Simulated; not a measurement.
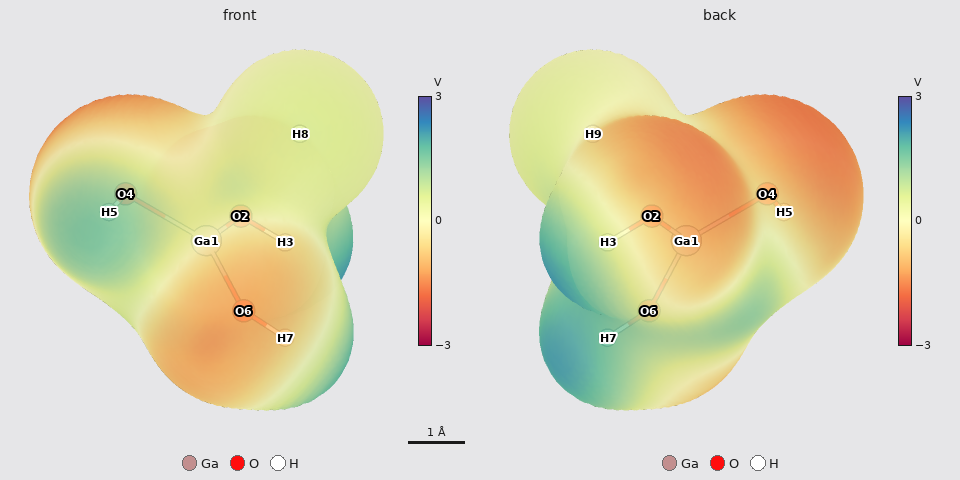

The picture shows: GaH$_{3}$O$_{3}$···H$_{2}$. The electrostatic potential painted on the density surface at 0.001 e/bohr³, seen from the front and from behind; red is negative and blue positive.

Level of theory: RKS r2SCAN/def2-SVP.

```yaml
atoms:
  - { symbol: Ga, position_ang: [0.0565, -0.4311, 0.2511] }
  - { symbol: O, position_ang: [-0.0788, -0.5325, 2.0237] }
  - { symbol: H, position_ang: [-0.9865, -0.5010, 2.3503] }
  - { symbol: O, position_ang: [1.6931, -0.4660, -0.4238] }
  - { symbol: H, position_ang: [1.6796, -0.4534, -1.3896] }
  - { symbol: O, position_ang: [-1.3110, -0.3746, -0.8943] }
  - { symbol: H, position_ang: [-2.1833, -0.4333, -0.4855] }
  - { symbol: H, position_ang: [0.0757, 2.3060, 0.5568] }
  - { symbol: H, position_ang: [0.0841, 1.9499, 1.2299] }
```

Which sites attract a positive test charge, and which a negative one?

Answer. A positive charge is drawn to the negative regions and a negative charge to the positive ones. The most negative region (about −1.7 V) lies over O4, the most positive (about +2.1 V) over H3 and H7. O4 is a likely acceptor of a hydrogen bond.

The r2SCAN/def2-SVP relaxation behind this (9 atoms in its input) needed 12 s on 4 threads of Arm Neoverse V2, with a peak memory of 0.17 GiB. Command: `dft run input.yaml --threads 4 --pin off --max-ram 5120MiB --backend cpu --events-out ev --progress --plain --runs-dir out`. The host was shared, so the time is rough. The program was a development build.
